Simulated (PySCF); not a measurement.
**C3H10GaNOS: excited-state calculation**

C3H10GaNOS, computed with TDA mPW1PW91/pcSseg-0, vertical, gas phase, core orbitals frozen in the response (PySCF 2.14.0).

The geometry comes from this level: GFN2-xTB. It belongs to a series of runs on one base structure; here: mPW1PW91/pcSseg-0; 1 states, TDA; damp 0.3.

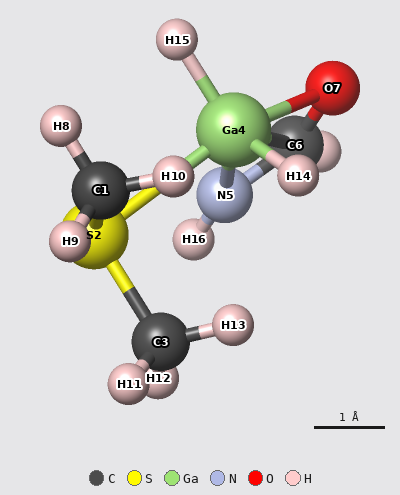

The structure (ball-and-stick view, seen at a tilt; atoms are numbered from 1 in the order of the input). Sticks mark near contacts.

### Results in brief

| quantity | value |
| --- | --- |
| outcome | converged |
| total energy | −2570.224790 hartree |
| HOMO | −7.49 eV |
| LUMO | 0.48 eV |
| dipole moment | 4.76 D |
| mean polarisability | 74.98 a.u. |
| lowest singlet excitation | 6.42 eV |
| hardware | 1 CPU thread, shared host |
| wall time | 6.9 s |
| peak memory | 0.63 GiB |

### Remarks

Settings chosen away from the usual ones: mPW1PW91/pcSseg-0; 1 states, TDA; damp 0.3. Spin–orbit coupling is left out, which matters for the heavy atoms.

### Input
```
{"job": {"kind": "uv", "xc": "mPW1PW91", "basis": "pcSseg-0", "nstates": 1, "ntriplets": 5, "tda": true, "scf": {"damp": 0.3}}, "charge": 0, "multiplicity": 1}
C     -1.990849     1.493439    -0.392306
S     -1.093455     0.015238    -0.932292
C     -1.680374    -1.163969     0.313096
Ga     1.132235     0.700380     0.312128
N      1.902627    -1.052450    -0.219348
C      3.008104    -0.744376     0.407447
O      3.068445     0.346251     1.014289
H     -1.741244     2.285459    -1.092009
H     -3.056880     1.290027    -0.424868
H     -1.675264     1.773701     0.612463
H     -2.764119    -1.209605     0.273399
H     -1.259660    -2.131446     0.056067
H     -1.337889    -0.858931     1.302012
H      0.354929     0.730595     1.650905
H      1.373664     1.886917    -0.632286
H      1.876128    -1.930196    -0.723819
H      3.876602    -1.419002     0.413596
```

The first line tells a small driver script what to run in PySCF; the rest is the geometry in Å.

Run as:
```bash
OMP_NUM_THREADS=1 python <driver script> task.json out
```

### Output
```
damping 0.30 in the first 6 cycles
final grid: 134584 points
cycle   1  E = -2570.1137507299  dE = -1.820e-01  |g| = 7.295e-01  |ddm| = 4.066e+00
cycle   2  E = -2570.1122696173  dE =  1.481e-03  |g| = 7.742e-01  |ddm| = 1.457e+00
cycle   3  E = -2570.1014152312  dE =  1.085e-02  |g| = 8.133e-01  |ddm| = 1.400e+00
cycle   4  E = -2570.0175818316  dE =  8.383e-02  |g| = 1.025e+00  |ddm| = 1.666e+00
cycle   5  E = -2569.9508419512  dE =  6.674e-02  |g| = 1.184e+00  |ddm| = 1.976e+00
cycle   6  E = -2568.2336241698  dE =  1.717e+00  |g| = 2.944e+00  |ddm| = 4.638e+00
cycle   7  E = -2563.3465770713  dE =  4.887e+00  |g| = 5.077e+00  |ddm| = 8.096e+00
cycle   8  E = -2569.9873614438  dE = -6.641e+00  |g| = 1.110e+00  |ddm| = 6.628e+00
cycle   9  E = -2569.9432738772  dE =  4.409e-02  |g| = 1.084e+00  |ddm| = 1.623e+00
cycle  10  E = -2570.2164711181  dE = -2.732e-01  |g| = 1.854e-01  |ddm| = 9.062e-01
cycle  11  E = -2570.2241434805  dE = -7.672e-03  |g| = 4.913e-02  |ddm| = 2.254e-01
cycle  12  E = -2570.2247689743  dE = -6.255e-04  |g| = 9.024e-03  |ddm| = 7.547e-02
cycle  13  E = -2570.2247872530  dE = -1.828e-05  |g| = 3.520e-03  |ddm| = 1.313e-02
cycle  14  E = -2570.2247895282  dE = -2.275e-06  |g| = 1.661e-03  |ddm| = 3.491e-03
cycle  15  E = -2570.2247900842  dE = -5.559e-07  |g| = 4.002e-04  |ddm| = 1.551e-03
cycle  16  E = -2570.2247901231  dE = -3.894e-08  |g| = 6.598e-05  |ddm| = 7.152e-04
cycle  17  E = -2570.2247901243  dE = -1.205e-09  |g| = 1.274e-05  |ddm| = 1.217e-04
cycle  18  E = -2570.2247901243  dE = -3.092e-11  |g| = 4.067e-06  |ddm| = 1.769e-05
converged SCF energy = -2570.2247901243

Static polarisability (au): isotropic 74.979, principal 60.772 75.925 88.241

Singlet excitations
state   eV       nm        f      main configurations
  1   6.4231    193.0   0.00004   H->L 0.54, H-3->L 0.41

Triplet excitations (Tamm-Dancoff, eV): 5.0146 6.0187 6.3399 6.9219 6.9985
```

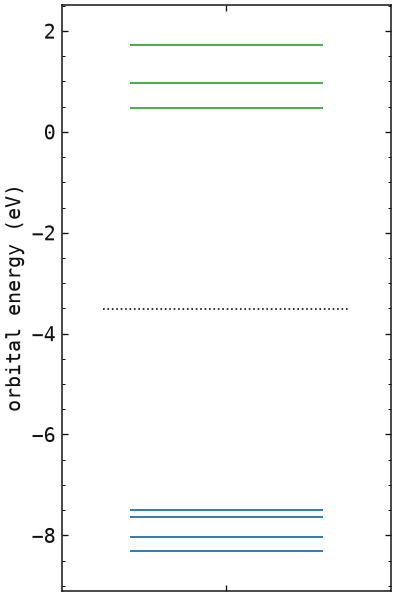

Orbital energies near the frontier; the dotted line parts filled from empty levels, and levels within 0.02 eV of each other stand side by side. Highest filled −7.49 eV, lowest empty 0.48 eV, 7.97 eV apart.

Hardware: one thread of AMD EPYC 9R45. The machine was shared with other jobs.
